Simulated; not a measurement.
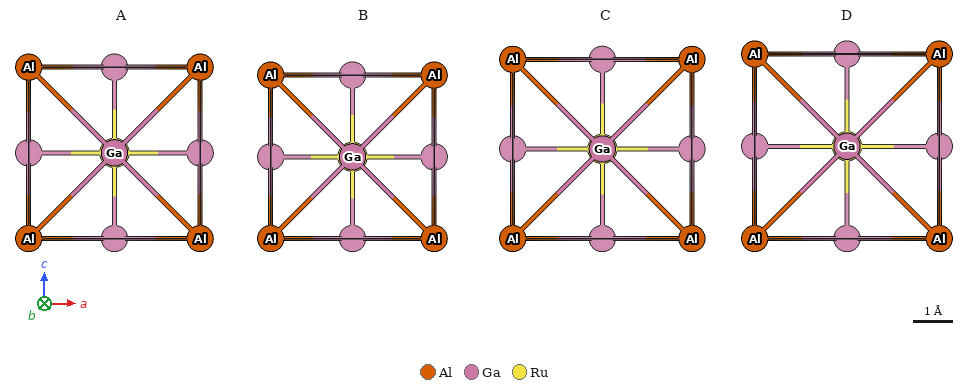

4 geometries from one relaxation of crystalline AlGa₃Ru (built on the cubic perovskite type) (coarse preliminary run), in shuffled order. Style: ball-and-stick. Shown: the cell of the calculation, along the b axis.

Case: cubic perovskite type (Pm-3m, No. 221).

Method: DFT PBE, scalar-relativistic, plane waves, PAW. (plane-wave cutoff 420 eV; k-point mesh 4 × 4 × 4; occupations gaussian; smearing width 0.1 eV; no spin polarisation; cell and atoms relaxed; force threshold 0.04 eV/Å; at most 70 steps)

Order the frames from highest to lowest energy.

Answer. B, A, C, D. They are steps 0, 1, 2, 7, at +908 meV per atom, +305 meV per atom, +52.5 meV per atom relative to the last. The atoms keep their places relative to the cell (all moves are under 0.005 Å). The volume changes by +43.9 %, with a = b = c 4.245 → 4.793 Å (+12.9 %). Near-neighbour distances that change, for instance: Al–Ga 3.002 → 3.389 Å, Ga–Ru 2.123 → 2.396 Å. The space group stays Pm-3m (No. 221). After 5 accepted moves (7 points after the start) the energy has fallen by 908 meV per atom. All forces vanish by symmetry, so only the cell relaxes. Pressure: 59.24 GPa at the start and 0.35 GPa at the end. The SCF was repeated twice at an unchanged geometry on a basis and grid sized afresh for the cell, which shifted the energy by 17.2 meV per atom at most. The run took 22 s on 1 thread of Arm Neoverse V1, with other jobs on the host, peak memory 0.38 GiB.

Limits of the set-up: the k-point mesh is coarse for a cell with partly filled bands.
